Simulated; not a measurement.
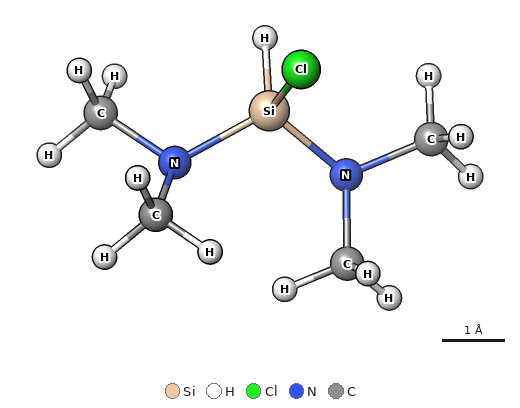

**Figure 1.** The input geometry (ball-and-stick view, seen at a tilt).

# Molecular dynamics of C$_{4}$H$_{13}$ClN$_{2}$Si (part 1 of 5)

- system: C$_{4}$H$_{13}$ClN$_{2}$Si
- method: RKS B3LYP-D4/STO-3G

It belongs to a series of runs on one base structure; here: dynamics from the start.

## The input
```yaml
crystal:
  periodic: [false, false, false]
  atoms:
    - { symbol: Si, position_ang: [-0.205849, -0.01914, -0.140042] }
    - { symbol: H, position_ang: [0.285024, -0.041066, 1.21992] }
    - { symbol: Cl, position_ang: [1.514228, -0.235434, -1.408457] }
    - { symbol: "N", position_ang: [-0.976767, 1.520069, -0.425599] }
    - { symbol: C, position_ang: [-1.906966, 1.657467, -1.588405] }
    - { symbol: H, position_ang: [-2.614699, 0.810603, -1.586592] }
    - { symbol: H, position_ang: [-2.484431, 2.593893, -1.481869] }
    - { symbol: H, position_ang: [-1.38886, 1.688178, -2.57152] }
    - { symbol: C, position_ang: [-0.103228, 2.726603, -0.267021] }
    - { symbol: H, position_ang: [0.597155, 2.875178, -1.11687] }
    - { symbol: H, position_ang: [-0.735473, 3.629278, -0.182312] }
    - { symbol: H, position_ang: [0.49351, 2.630193, 0.657505] }
    - { symbol: "N", position_ang: [-1.334868, -1.3267, -0.42223] }
    - { symbol: C, position_ang: [-1.269256, -2.477614, 0.537151] }
    - { symbol: H, position_ang: [-1.194056, -2.098956, 1.571017] }
    - { symbol: H, position_ang: [-2.196544, -3.074136, 0.452842] }
    - { symbol: H, position_ang: [-0.411357, -3.158968, 0.34958] }
    - { symbol: C, position_ang: [-1.483069, -1.828101, -1.828434] }
    - { symbol: H, position_ang: [-2.412642, -2.421078, -1.909776] }
    - { symbol: H, position_ang: [-1.548042, -0.979148, -2.529106] }
    - { symbol: H, position_ang: [-0.63571, -2.471223, -2.147883] }
basis:
  gaussian: { orbitals: STO-3G }
hamiltonian:
  xc: b3lyp
  dispersion: d4
md:
  timestep: 0.25
  n_steps: 157
  ensemble: nve
  temperature: 300.0
  initial_velocities: maxwell_boltzmann
  seed: 508052
  masses: [{ species: H, mass: 10.0 }]
```

Hardware: 1 thread of Arm Neoverse V1, 24 GiB of memory available, shared host.

Launched with:
```bash
dft run input.yaml --threads 1 --pin off --max-ram 2048MiB --backend cpu --events-out ev --progress --plain --runs-dir out
```

## The program's output
```
Engine: dft, aarch64-unknown-linux-gnu
Functional definition: B3LYP
  parameter a0 = 0.2
  parameter ax = 0.72
  parameter ac = 0.81
  exchange = (1 - a0 - ax)*slater_x + ax*b88_x + a0*exact_x
  correlation = (1 - ac)*vwn_rpa_c + ac*lyp_c
893 factors; integrals over basis functions are off by at most 1.5e-5 eV
mean field evaluation 1: about -27421.7250 eV, gradient 2.9e1 eV
mean field evaluation 2: about -27422.1785 eV, gradient 2.9e1 eV
mean field evaluation 4: about -27424.6520 eV, gradient 6.3e-1 eV
mean field evaluation 8: about -27424.5446 eV, gradient 4.1e-3 eV
mean field -27424.54457856 eV, -1007.8334242381 hartree, gradient 1.4e-5 eV, S^2 0.000000; 0 other end points of the search recorded, 0 dependent functions left out
the calculation of the forces begins
reference -27424.54484327 eV, -1007.8334339661 hartree; 41, 41 occupied and 20, 20 virtual orbitals, 893 factors
md step     0: t =     0.00 fs  T =   300.0 K  F+E_penalty+E_count = -27425.48093234 eV  E_kin = 0.736782 eV  conserved = -27424.74415035 eV  (22 SCF iters)
these checks for a lower state are left out or cut short: starts, cluster_reference, orbital_swaps, neighbouring_geometries, increment
893 factors; integrals over basis functions are off by at most 1.5e-5 eV
mean field evaluation 16: about -27424.5430 eV, gradient 2.1e-1 eV
mean field -27424.54317863 eV, -1007.8333727916 hartree, gradient 1.2e-5 eV, S^2 0.000000; 0 other end points of the search recorded, 0 dependent functions left out
the calculation of the forces begins
reference -27424.54344334 eV, -1007.8333825194 hartree; 41, 41 occupied and 20, 20 virtual orbitals, 893 factors
md step     1: t =     0.25 fs  T =   299.5 K  F+E_penalty+E_count = -27425.47967482 eV  E_kin = 0.735526 eV  conserved = -27424.74414849 eV  (19 SCF iters)
[... from here on the SCF iterations and repeated set-up lines of each step are left out, up to the last step ...]
md step     2: t =     0.50 fs  T =   298.0 K  F+E_penalty+E_count = -27425.47593835 eV  E_kin = 0.731794 eV  conserved = -27424.74414403 eV  (19 SCF iters)
md step     3: t =     0.75 fs  T =   295.5 K  F+E_penalty+E_count = -27425.46979197 eV  E_kin = 0.725655 eV  conserved = -27424.74413709 eV  (19 SCF iters)
md step     4: t =     1.00 fs  T =   292.0 K  F+E_penalty+E_count = -27425.46134450 eV  E_kin = 0.717217 eV  conserved = -27424.74412782 eV  (19 SCF iters)
md step     5: t =     1.25 fs  T =   287.7 K  F+E_penalty+E_count = -27425.45074214 eV  E_kin = 0.706626 eV  conserved = -27424.74411641 eV  (19 SCF iters)
md step     6: t =     1.50 fs  T =   282.6 K  F+E_penalty+E_count = -27425.43816555 eV  E_kin = 0.694062 eV  conserved = -27424.74410323 eV  (19 SCF iters)
md step     7: t =     1.75 fs  T =   276.8 K  F+E_penalty+E_count = -27425.42382578 eV  E_kin = 0.679737 eV  conserved = -27424.74408837 eV  (19 SCF iters)
md step     8: t =     2.00 fs  T =   270.3 K  F+E_penalty+E_count = -27425.40796038 eV  E_kin = 0.663889 eV  conserved = -27424.74407185 eV  (19 SCF iters)
md step     9: t =     2.25 fs  T =   263.4 K  F+E_penalty+E_count = -27425.39082961 eV  E_kin = 0.646775 eV  conserved = -27424.74405444 eV  (19 SCF iters)
md step    10: t =     2.50 fs  T =   256.0 K  F+E_penalty+E_count = -27425.37271005 eV  E_kin = 0.628674 eV  conserved = -27424.74403608 eV  (19 SCF iters)
md step    11: t =     2.75 fs  T =   248.3 K  F+E_penalty+E_count = -27425.35389108 eV  E_kin = 0.609874 eV  conserved = -27424.74401752 eV  (19 SCF iters)
md step    12: t =     3.00 fs  T =   240.5 K  F+E_penalty+E_count = -27425.33466811 eV  E_kin = 0.590669 eV  conserved = -27424.74399888 eV  (19 SCF iters)
md step    13: t =     3.25 fs  T =   232.6 K  F+E_penalty+E_count = -27425.31533817 eV  E_kin = 0.571358 eV  conserved = -27424.74398051 eV  (20 SCF iters)
md step    14: t =     3.50 fs  T =   224.9 K  F+E_penalty+E_count = -27425.29619427 eV  E_kin = 0.552232 eV  conserved = -27424.74396272 eV  (20 SCF iters)
md step    15: t =     3.75 fs  T =   217.3 K  F+E_penalty+E_count = -27425.27752025 eV  E_kin = 0.533574 eV  conserved = -27424.74394582 eV  (20 SCF iters)
md step    16: t =     4.00 fs  T =   210.0 K  F+E_penalty+E_count = -27425.25958584 eV  E_kin = 0.515656 eV  conserved = -27424.74393013 eV  (20 SCF iters)
md step    17: t =     4.25 fs  T =   203.1 K  F+E_penalty+E_count = -27425.24264184 eV  E_kin = 0.498726 eV  conserved = -27424.74391587 eV  (20 SCF iters)
md step    18: t =     4.50 fs  T =   196.7 K  F+E_penalty+E_count = -27425.22691603 eV  E_kin = 0.483013 eV  conserved = -27424.74390329 eV  (20 SCF iters)
md step    19: t =     4.75 fs  T =   190.9 K  F+E_penalty+E_count = -27425.21260925 eV  E_kin = 0.468717 eV  conserved = -27424.74389262 eV  (20 SCF iters)
md step    20: t =     5.00 fs  T =   185.7 K  F+E_penalty+E_count = -27425.19989215 eV  E_kin = 0.456008 eV  conserved = -27424.74388406 eV  (20 SCF iters)
md step    21: t =     5.25 fs  T =   181.2 K  F+E_penalty+E_count = -27425.18890232 eV  E_kin = 0.445025 eV  conserved = -27424.74387763 eV  (20 SCF iters)
md step    22: t =     5.50 fs  T =   177.5 K  F+E_penalty+E_count = -27425.17974252 eV  E_kin = 0.435869 eV  conserved = -27424.74387346 eV  (23 SCF iters)
md step    23: t =     5.75 fs  T =   174.5 K  F+E_penalty+E_count = -27425.17247912 eV  E_kin = 0.428607 eV  conserved = -27424.74387163 eV  (20 SCF iters)
md step    24: t =     6.00 fs  T =   172.3 K  F+E_penalty+E_count = -27425.16714132 eV  E_kin = 0.423269 eV  conserved = -27424.74387212 eV  (20 SCF iters)
md step    25: t =     6.25 fs  T =   171.0 K  F+E_penalty+E_count = -27425.16372125 eV  E_kin = 0.419846 eV  conserved = -27424.74387490 eV  (19 SCF iters)
md step    26: t =     6.50 fs  T =   170.3 K  F+E_penalty+E_count = -27425.16217451 eV  E_kin = 0.418295 eV  conserved = -27424.74387988 eV  (20 SCF iters)
md step    27: t =     6.75 fs  T =   170.4 K  F+E_penalty+E_count = -27425.16242155 eV  E_kin = 0.418535 eV  conserved = -27424.74388694 eV  (20 SCF iters)
md step    28: t =     7.00 fs  T =   171.2 K  F+E_penalty+E_count = -27425.16434962 eV  E_kin = 0.420454 eV  conserved = -27424.74389593 eV  (20 SCF iters)
md step    29: t =     7.25 fs  T =   172.6 K  F+E_penalty+E_count = -27425.16781524 eV  E_kin = 0.423909 eV  conserved = -27424.74390664 eV  (20 SCF iters)
md step    30: t =     7.50 fs  T =   174.6 K  F+E_penalty+E_count = -27425.17264726 eV  E_kin = 0.428728 eV  conserved = -27424.74391880 eV  (19 SCF iters)
md step    31: t =     7.75 fs  T =   177.0 K  F+E_penalty+E_count = -27425.17865062 eV  E_kin = 0.434718 eV  conserved = -27424.74393229 eV  (19 SCF iters)
md step    32: t =     8.00 fs  T =   179.8 K  F+E_penalty+E_count = -27425.18560989 eV  E_kin = 0.441663 eV  conserved = -27424.74394679 eV  (19 SCF iters)
md step    33: t =     8.25 fs  T =   183.0 K  F+E_penalty+E_count = -27425.19329386 eV  E_kin = 0.449332 eV  conserved = -27424.74396203 eV  (19 SCF iters)
md step    34: t =     8.50 fs  T =   186.3 K  F+E_penalty+E_count = -27425.20145982 eV  E_kin = 0.457482 eV  conserved = -27424.74397763 eV  (19 SCF iters)
md step    35: t =     8.75 fs  T =   189.7 K  F+E_penalty+E_count = -27425.20985858 eV  E_kin = 0.465865 eV  conserved = -27424.74399339 eV  (19 SCF iters)
md step    36: t =     9.00 fs  T =   193.1 K  F+E_penalty+E_count = -27425.21823893 eV  E_kin = 0.474230 eV  conserved = -27424.74400897 eV  (19 SCF iters)
md step    37: t =     9.25 fs  T =   196.4 K  F+E_penalty+E_count = -27425.22635267 eV  E_kin = 0.482329 eV  conserved = -27424.74402409 eV  (19 SCF iters)
md step    38: t =     9.50 fs  T =   199.5 K  F+E_penalty+E_count = -27425.23395943 eV  E_kin = 0.489921 eV  conserved = -27424.74403864 eV  (19 SCF iters)
md step    39: t =     9.75 fs  T =   202.3 K  F+E_penalty+E_count = -27425.24083058 eV  E_kin = 0.496779 eV  conserved = -27424.74405197 eV  (19 SCF iters)
md step    40: t =    10.00 fs  T =   204.7 K  F+E_penalty+E_count = -27425.24675475 eV  E_kin = 0.502691 eV  conserved = -27424.74406402 eV  (19 SCF iters)
md step    41: t =    10.25 fs  T =   206.6 K  F+E_penalty+E_count = -27425.25154111 eV  E_kin = 0.507467 eV  conserved = -27424.74407451 eV  (20 SCF iters)
md step    42: t =    10.50 fs  T =   208.0 K  F+E_penalty+E_count = -27425.25502349 eV  E_kin = 0.510940 eV  conserved = -27424.74408330 eV  (19 SCF iters)
md step    43: t =    10.75 fs  T =   208.9 K  F+E_penalty+E_count = -27425.25706349 eV  E_kin = 0.512973 eV  conserved = -27424.74409019 eV  (19 SCF iters)
md step    44: t =    11.00 fs  T =   209.1 K  F+E_penalty+E_count = -27425.25755343 eV  E_kin = 0.513458 eV  conserved = -27424.74409502 eV  (19 SCF iters)
md step    45: t =    11.25 fs  T =   208.6 K  F+E_penalty+E_count = -27425.25641866 eV  E_kin = 0.512321 eV  conserved = -27424.74409769 eV  (19 SCF iters)
md step    46: t =    11.50 fs  T =   207.5 K  F+E_penalty+E_count = -27425.25361926 eV  E_kin = 0.509521 eV  conserved = -27424.74409814 eV  (23 SCF iters)
md step    47: t =    11.75 fs  T =   205.6 K  F+E_penalty+E_count = -27425.24915106 eV  E_kin = 0.505055 eV  conserved = -27424.74409631 eV  (19 SCF iters)
md step    48: t =    12.00 fs  T =   203.2 K  F+E_penalty+E_count = -27425.24304617 eV  E_kin = 0.498954 eV  conserved = -27424.74409225 eV  (19 SCF iters)
md step    49: t =    12.25 fs  T =   200.0 K  F+E_penalty+E_count = -27425.23537254 eV  E_kin = 0.491287 eV  conserved = -27424.74408599 eV  (19 SCF iters)
md step    50: t =    12.50 fs  T =   196.3 K  F+E_penalty+E_count = -27425.22623304 eV  E_kin = 0.482155 eV  conserved = -27424.74407763 eV  (19 SCF iters)
md step    51: t =    12.75 fs  T =   192.1 K  F+E_penalty+E_count = -27425.21576378 eV  E_kin = 0.471696 eV  conserved = -27424.74406736 eV  (19 SCF iters)
md step    52: t =    13.00 fs  T =   187.3 K  F+E_penalty+E_count = -27425.20413154 eV  E_kin = 0.460076 eV  conserved = -27424.74405535 eV  (19 SCF iters)
md step    53: t =    13.25 fs  T =   182.2 K  F+E_penalty+E_count = -27425.19153080 eV  E_kin = 0.447489 eV  conserved = -27424.74404188 eV  (19 SCF iters)
md step    54: t =    13.50 fs  T =   176.8 K  F+E_penalty+E_count = -27425.17817967 eV  E_kin = 0.434153 eV  conserved = -27424.74402709 eV  (19 SCF iters)
md step    55: t =    13.75 fs  T =   171.1 K  F+E_penalty+E_count = -27425.16431600 eV  E_kin = 0.420305 eV  conserved = -27424.74401141 eV  (19 SCF iters)
md step    56: t =    14.00 fs  T =   165.4 K  F+E_penalty+E_count = -27425.15019223 eV  E_kin = 0.406197 eV  conserved = -27424.74399525 eV  (19 SCF iters)
md step    57: t =    14.25 fs  T =   159.7 K  F+E_penalty+E_count = -27425.13606971 eV  E_kin = 0.392091 eV  conserved = -27424.74397872 eV  (20 SCF iters)
md step    58: t =    14.50 fs  T =   154.0 K  F+E_penalty+E_count = -27425.12221385 eV  E_kin = 0.378252 eV  conserved = -27424.74396234 eV  (20 SCF iters)
md step    59: t =    14.75 fs  T =   148.6 K  F+E_penalty+E_count = -27425.10888769 eV  E_kin = 0.364941 eV  conserved = -27424.74394642 eV  (20 SCF iters)
md step    60: t =    15.00 fs  T =   143.5 K  F+E_penalty+E_count = -27425.09634629 eV  E_kin = 0.352415 eV  conserved = -27424.74393139 eV  (20 SCF iters)
md step    61: t =    15.25 fs  T =   138.8 K  F+E_penalty+E_count = -27425.08483071 eV  E_kin = 0.340913 eV  conserved = -27424.74391753 eV  (20 SCF iters)
md step    62: t =    15.50 fs  T =   134.6 K  F+E_penalty+E_count = -27425.07456262 eV  E_kin = 0.330657 eV  conserved = -27424.74390522 eV  (20 SCF iters)
md step    63: t =    15.75 fs  T =   131.0 K  F+E_penalty+E_count = -27425.06573902 eV  E_kin = 0.321844 eV  conserved = -27424.74389481 eV  (20 SCF iters)
md step    64: t =    16.00 fs  T =   128.1 K  F+E_penalty+E_count = -27425.05852606 eV  E_kin = 0.314641 eV  conserved = -27424.74388521 eV  (19 SCF iters)
md step    65: t =    16.25 fs  T =   125.9 K  F+E_penalty+E_count = -27425.05306035 eV  E_kin = 0.309181 eV  conserved = -27424.74387910 eV  (19 SCF iters)
md step    66: t =    16.50 fs  T =   124.4 K  F+E_penalty+E_count = -27425.04943809 eV  E_kin = 0.305563 eV  conserved = -27424.74387544 eV  (19 SCF iters)
md step    67: t =    16.75 fs  T =   123.7 K  F+E_penalty+E_count = -27425.04771762 eV  E_kin = 0.303843 eV  conserved = -27424.74387431 eV  (19 SCF iters)
md step    68: t =    17.00 fs  T =   123.8 K  F+E_penalty+E_count = -27425.04791678 eV  E_kin = 0.304041 eV  conserved = -27424.74387574 eV  (19 SCF iters)
md step    69: t =    17.25 fs  T =   124.6 K  F+E_penalty+E_count = -27425.05001245 eV  E_kin = 0.306133 eV  conserved = -27424.74387962 eV  (19 SCF iters)
md step    70: t =    17.50 fs  T =   126.2 K  F+E_penalty+E_count = -27425.05394140 eV  E_kin = 0.310055 eV  conserved = -27424.74388596 eV  (22 SCF iters)
md step    71: t =    17.75 fs  T =   128.5 K  F+E_penalty+E_count = -27425.05960159 eV  E_kin = 0.315707 eV  conserved = -27424.74389457 eV  (19 SCF iters)
md step    72: t =    18.00 fs  T =   131.5 K  F+E_penalty+E_count = -27425.06685496 eV  E_kin = 0.322950 eV  conserved = -27424.74390523 eV  (19 SCF iters)
md step    73: t =    18.25 fs  T =   135.0 K  F+E_penalty+E_count = -27425.07553080 eV  E_kin = 0.331613 eV  conserved = -27424.74391766 eV  (19 SCF iters)
md step    74: t =    18.50 fs  T =   139.1 K  F+E_penalty+E_count = -27425.08543011 eV  E_kin = 0.341499 eV  conserved = -27424.74393154 eV  (19 SCF iters)
md step    75: t =    18.75 fs  T =   143.5 K  F+E_penalty+E_count = -27425.09633047 eV  E_kin = 0.352384 eV  conserved = -27424.74394650 eV  (19 SCF iters)
md step    76: t =    19.00 fs  T =   148.2 K  F+E_penalty+E_count = -27425.10799155 eV  E_kin = 0.364029 eV  conserved = -27424.74396222 eV  (19 SCF iters)
md step    77: t =    19.25 fs  T =   153.2 K  F+E_penalty+E_count = -27425.12016081 eV  E_kin = 0.376182 eV  conserved = -27424.74397832 eV  (20 SCF iters)
md step    78: t =    19.50 fs  T =   158.2 K  F+E_penalty+E_count = -27425.13257921 eV  E_kin = 0.388585 eV  conserved = -27424.74399414 eV  (20 SCF iters)
md step    79: t =    19.75 fs  T =   163.3 K  F+E_penalty+E_count = -27425.14498834 eV  E_kin = 0.400978 eV  conserved = -27424.74400985 eV  (20 SCF iters)
md step    80: t =    20.00 fs  T =   168.2 K  F+E_penalty+E_count = -27425.15713464 eV  E_kin = 0.413110 eV  conserved = -27424.74402484 eV  (20 SCF iters)
md step    81: t =    20.25 fs  T =   172.9 K  F+E_penalty+E_count = -27425.16877588 eV  E_kin = 0.424737 eV  conserved = -27424.74403863 eV  (20 SCF iters)
md step    82: t =    20.50 fs  T =   177.4 K  F+E_penalty+E_count = -27425.17968657 eV  E_kin = 0.435635 eV  conserved = -27424.74405117 eV  (20 SCF iters)
md step    83: t =    20.75 fs  T =   181.4 K  F+E_penalty+E_count = -27425.18966193 eV  E_kin = 0.445600 eV  conserved = -27424.74406219 eV  (20 SCF iters)
md step    84: t =    21.00 fs  T =   185.0 K  F+E_penalty+E_count = -27425.19852209 eV  E_kin = 0.454451 eV  conserved = -27424.74407141 eV  (21 SCF iters)
md step    85: t =    21.25 fs  T =   188.1 K  F+E_penalty+E_count = -27425.20611554 eV  E_kin = 0.462037 eV  conserved = -27424.74407880 eV  (19 SCF iters)
md step    86: t =    21.50 fs  T =   190.7 K  F+E_penalty+E_count = -27425.21232116 eV  E_kin = 0.468237 eV  conserved = -27424.74408404 eV  (19 SCF iters)
md step    87: t =    21.75 fs  T =   192.6 K  F+E_penalty+E_count = -27425.21705060 eV  E_kin = 0.472963 eV  conserved = -27424.74408718 eV  (19 SCF iters)
md step    88: t =    22.00 fs  T =   193.9 K  F+E_penalty+E_count = -27425.22024881 eV  E_kin = 0.476161 eV  conserved = -27424.74408828 eV  (19 SCF iters)
md step    89: t =    22.25 fs  T =   194.6 K  F+E_penalty+E_count = -27425.22189408 eV  E_kin = 0.477807 eV  conserved = -27424.74408724 eV  (19 SCF iters)
md step    90: t =    22.50 fs  T =   194.6 K  F+E_penalty+E_count = -27425.22199784 eV  E_kin = 0.477914 eV  conserved = -27424.74408422 eV  (20 SCF iters)
md step    91: t =    22.75 fs  T =   194.0 K  F+E_penalty+E_count = -27425.22060317 eV  E_kin = 0.476524 eV  conserved = -27424.74407933 eV  (20 SCF iters)
md step    92: t =    23.00 fs  T =   192.9 K  F+E_penalty+E_count = -27425.21778290 eV  E_kin = 0.473710 eV  conserved = -27424.74407275 eV  (20 SCF iters)
md step    93: t =    23.25 fs  T =   191.2 K  F+E_penalty+E_count = -27425.21363713 eV  E_kin = 0.469572 eV  conserved = -27424.74406466 eV  (22 SCF iters)
md step    94: t =    23.50 fs  T =   189.0 K  F+E_penalty+E_count = -27425.20829035 eV  E_kin = 0.464235 eV  conserved = -27424.74405526 eV  (20 SCF iters)
md step    95: t =    23.75 fs  T =   186.4 K  F+E_penalty+E_count = -27425.20188800 eV  E_kin = 0.457843 eV  conserved = -27424.74404480 eV  (21 SCF iters)
md step    96: t =    24.00 fs  T =   183.5 K  F+E_penalty+E_count = -27425.19459288 eV  E_kin = 0.450559 eV  conserved = -27424.74403352 eV  (20 SCF iters)
md step    97: t =    24.25 fs  T =   180.2 K  F+E_penalty+E_count = -27425.18658133 eV  E_kin = 0.442560 eV  conserved = -27424.74402180 eV  (20 SCF iters)
md step    98: t =    24.50 fs  T =   176.7 K  F+E_penalty+E_count = -27425.17803872 eV  E_kin = 0.434029 eV  conserved = -27424.74400964 eV  (20 SCF iters)
md step    99: t =    24.75 fs  T =   173.1 K  F+E_penalty+E_count = -27425.16915616 eV  E_kin = 0.425159 eV  conserved = -27424.74399740 eV  (20 SCF iters)
md step   100: t =    25.00 fs  T =   169.4 K  F+E_penalty+E_count = -27425.16012596 eV  E_kin = 0.416141 eV  conserved = -27424.74398534 eV  (20 SCF iters)
```

The B3LYP-D4/STO-3G dynamics run behind this (21 atoms in its input) took 19 min of wall time on one thread of Arm Neoverse V1. The machine was shared with other jobs. The program was a development build.
